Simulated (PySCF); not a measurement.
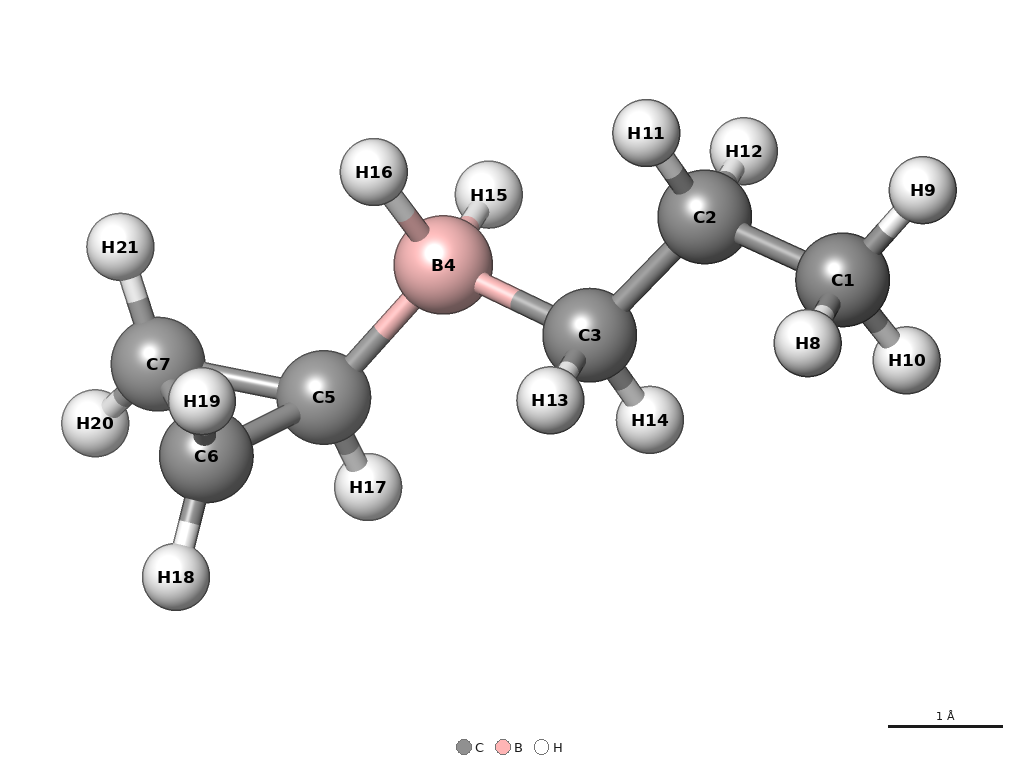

Numbered structure. State: charge −1, singlet. The computed structure is the end point of a PBE0-D3(BJ)/def2-SVP optimisation. No frequency run is at hand to confirm it as a minimum.

Q: Describe the coordination of atom 1.

A: C1 has 4 neighbours (C2 at 1.53, H8 at 1.10, H9 at 1.11, H10 at 1.10 Å); the arrangement is tetrahedral.

Q: How are the neighbours of atom 4 arranged?

A: B4 has 4 neighbours (C3 at 1.64, C5 at 1.63, H15 at 1.26, H16 at 1.26 Å); the arrangement is tetrahedral.

Q: Describe the coordination of atom 2.

A: C2 has 4 neighbours (C1 at 1.53, C3 at 1.52, H11 at 1.11, H12 at 1.11 Å); the arrangement is tetrahedral.

Q: How are the neighbours of atom 3 arranged?

A: C3 has 4 neighbours (C2 at 1.52, B4 at 1.64, H13 at 1.11, H14 at 1.11 Å); the arrangement is tetrahedral.

Q: What is the dihedral angle C1–C2–C3–B4?

A: 179° in size, that is anti.

Time and hardware: the PBE0-D3(BJ)/def2-SVP geometry optimisation behind this (21 atoms in its input) took 2.7 min of wall time on one thread (processor not recorded).
